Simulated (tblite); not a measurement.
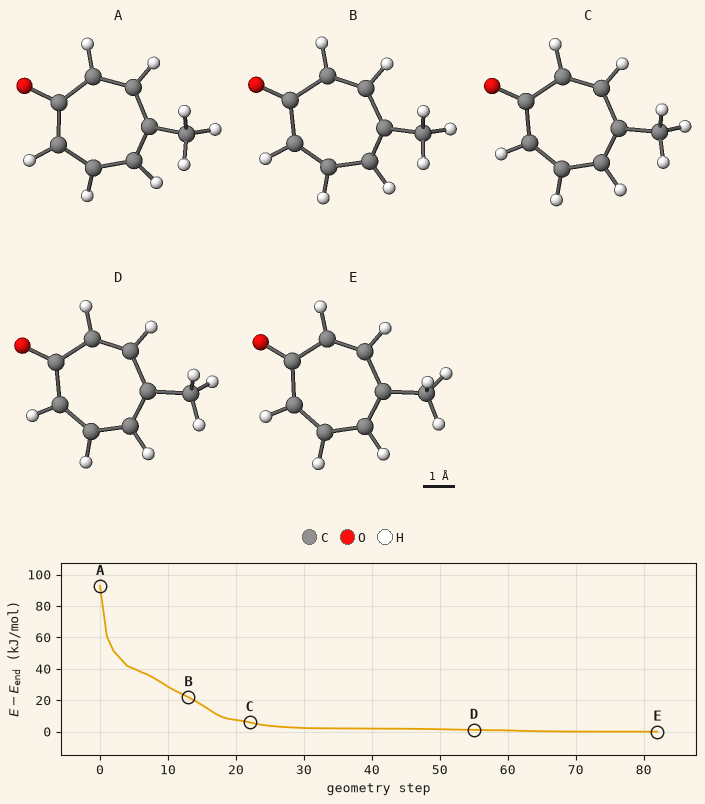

Frames of a relaxation of C$_{8}$H$_{8}$O, marked on the history of the run. The picture is a ball-and-stick view, seen at a tilt.

All numbers below come from tblite, GFN2-xTB geometry optimisation, gas phase. 

Describe the path.

Answer. After 82 geometry steps the energy has fallen by 92.7 kJ/mol. The atom that moves furthest after the best rigid fit is an H atom (0.99 Å). Largest moves by element: H 0.99 Å, O 0.57 Å, C 0.42 Å. Near-neighbour distances that change, for instance: C–C 1.388 → 1.457 Å, C–C 1.405 → 1.351 Å, C–C 1.409 → 1.461 Å, C–C 1.383 → 1.429 Å. Bond angles that change, for instance: C–C–C 128.7° → 121.1°, C–C–C 123.5° → 131.0°, C–C–H 118.2° → 111.6°. Among other motions, torsion angles change about C–C by about 30°, C–C by about 30°, C–C by about 30°. From step 0 to 13: an H atom moves most (0.40 Å), energy −70.8 kJ/mol. From step 13 to 22: an H atom moves most (0.47 Å), energy −16.0 kJ/mol. From step 22 to 55: an H atom moves most (0.31 Å), energy −4.80 kJ/mol. From step 55 to 82: the O atom moves most (0.42 Å), energy −1.14 kJ/mol.

The GFN2-xTB geometry optimisation behind this (17 atoms in its input) took 0.39 s of wall time on one thread of Intel Xeon 6975P-C, with a peak memory of 0.18 GiB. The host was shared with other jobs.
